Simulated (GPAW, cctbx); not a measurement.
# Se: does the functional change the density? PBE, LDA, RPBE and r²SCAN

Se in the trigonal space group P3₁21, a = 4.460 Å and c = 5.064 Å. The same cell was run with PBE, LDA, RPBE and r²SCAN in GPAW, and the bars show how far three structure factors of the conventional cell lie from those by PBE. The cell and the atoms were relaxed with PBE first. Core electrons are frozen as in free atoms, for r²SCAN as in those by PBE.

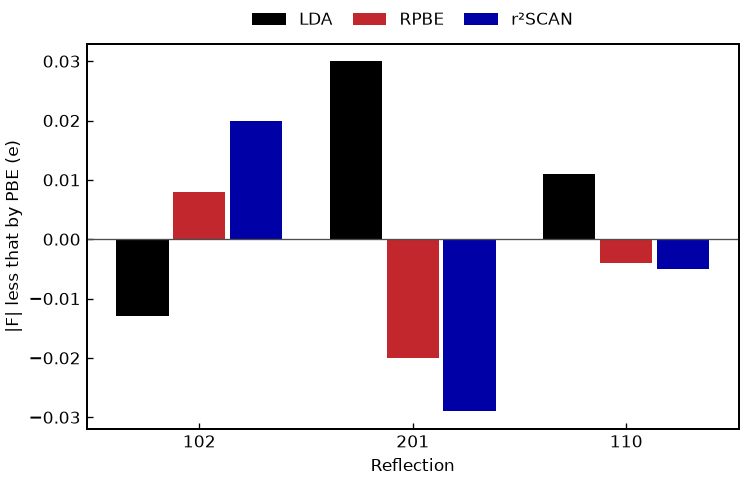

| functional | F(102) (e) | F(201) (e) | F(110) (e) |
| --- | --- | --- | --- |
| PBE | 22.676 | 60.710 | 44.762 |
| LDA | 22.663 | 60.740 | 44.773 |
| RPBE | 22.684 | 60.690 | 44.758 |
| r²SCAN | 22.696 | 60.681 | 44.757 |

The largest difference is 0.030 e, by LDA on 201. For comparison, bonding itself changes |F| of 201 by −0.197 e with PBE, so the choice of functional is a small correction to it.

Unless a measurement is named, the values are calculated.

Measured cost of the runs behind these results (Se), on shared hosts:

| program | run | level | atoms | k-mesh | cutoff | hardware | runs | wall time |
| --- | --- | --- | --- | --- | --- | --- | --- | --- |
| GPAW | SCF and density | PBE | 3 | 5×5×4 | 450 eV | 8 MPI ranks of Arm Neoverse V2 | 1 | 4.9 s |
| cctbx | structure factors | – | – | – | – | 1 thread of Arm Neoverse V2 | 3 | 0.22 to 0.26 s each |
| GPAW | SCF and density | LDA | 3 | 5×5×4 | 450 eV | 8 MPI ranks of Arm Neoverse V2 | 1 | 4.7 s |
| GPAW | SCF and density | RPBE | 3 | 5×5×4 | 450 eV | 8 MPI ranks of Arm Neoverse V2 | 1 | 4.2 s |
| GPAW | SCF and density | r2SCAN | 3 | 5×5×4 | 450 eV | 8 MPI ranks of Arm Neoverse V2 | 1 | 22 s |

Each time is that of one step. Some steps read the files of earlier runs, which need not all be listed here.
